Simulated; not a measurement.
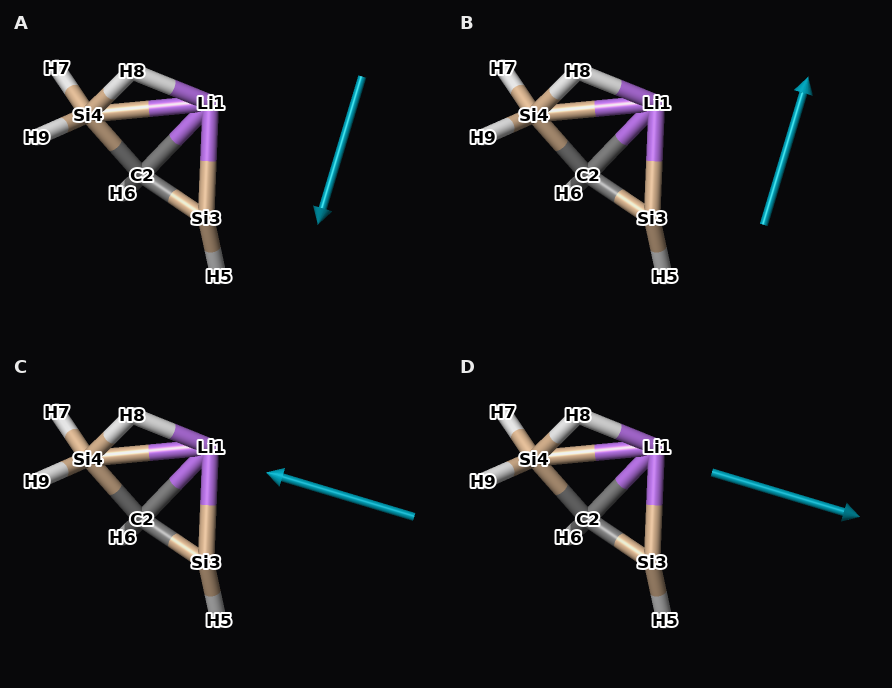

The same molecule four times, each with an arrow. Computed geometry: PBE0-D4/def2-TZVP optimisation. No frequency run is at hand to confirm it as a minimum. Properties computed with RKS PBE0-D4/def2-TZVP.

**Which arrow points along the dipole moment, from the negative to the positive end?**

B. The dipole moment is 3.63 D; it points from the side of H5 to the side of Li1, H8 (the outermost atoms at the two ends).

The PBE0-D4/def2-TZVP run behind this (9 atoms in its input) took 20 s of wall time on 2 threads of Intel Xeon at 2.6 GHz. The host was shared, and the program was a development build.
